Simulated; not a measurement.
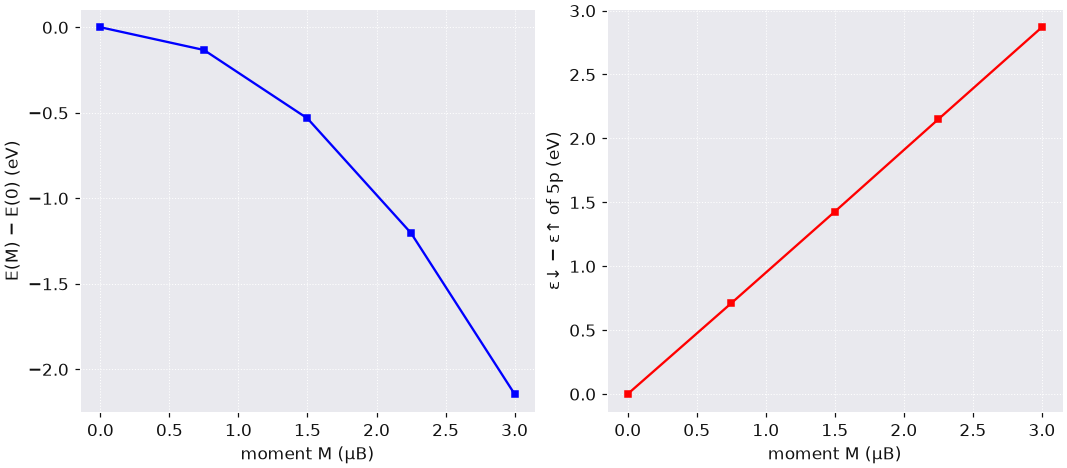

For Xe³⁺ in [Kr] 4d10 5s2 5p3, the spin moment of the 5p shell is fixed at a series of values. The calculation used the in-house radial solver at this level: scalar-relativistic Kohn-Sham, PBE, spin-polarised, spherical densities, finite nucleus. The plot shows the energy and the exchange splitting.

**Describe both curves.**

The energy falls with the moment, to −2.14 eV at M = 3 μB, the largest moment run, in line with Hund's first rule (at fractional spins the functional's fractional-spin error adds to the fall). A fit E = −I M²/4 gives an exchange integral I of about 0.95 eV, and the exchange splitting grows nearly in proportion to M, to 2.87 eV (0.96 eV per μB).

Cost: 5 timed runs behind this needed 0.2 to 0.21 s of wall time each (median 0.2 s), on one thread (processor not recorded).
